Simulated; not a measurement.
| atom | x (Å) | y (Å) | z (Å) |
| --- | --- | --- | --- |
| C | -1.3368 | -0.8957 | 1.0831 |
| Ga | 0.5366 | -0.0705 | -1.0621 |
| O | -0.2791 | -1.2428 | 0.5905 |
| O | -0.9167 | 1.0311 | -1.0463 |
| O | 1.9240 | 0.6490 | -0.1827 |
| H | -1.4306 | 1.0064 | -1.8624 |
| H | 1.7058 | 1.5233 | 0.1642 |
| H | -1.8913 | -0.0314 | 0.6563 |
| H | -1.7406 | -1.4451 | 1.9616 |
| H | 0.7512 | -1.1797 | -2.1249 |

Geometry: r2SCAN-D4/def2-SVP.

All numbers below come from isolated molecule in a Gaussian basis; Kohn-Sham density functional theory, functional PBE0.

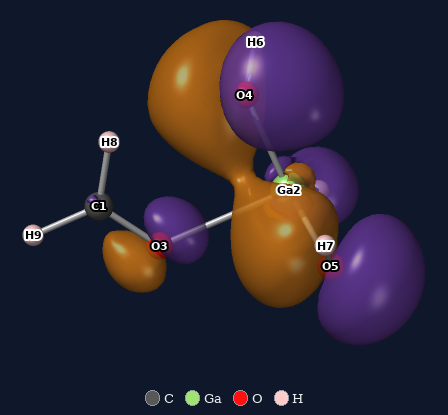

CH5GaO3. The HOMO−1 at ±0.08 Å⁻³ᐟ² (orange and purple are the two phases), seen at a tilt.

Question: Describe this orbital and give its energy.

Answer: It lies mainly on O4 (about 40 %), O5 (about 35 %) and Ga2 (about 10 %); largely a combination of lone pairs on O4 and O5. Its energy is −8.42 eV.

The run behind this (10 atoms in its input) took 18 s of wall time on 2 threads of Intel Xeon at 2.5 GHz (Skylake/Cascade Lake). The host was shared, and the program was a development build.
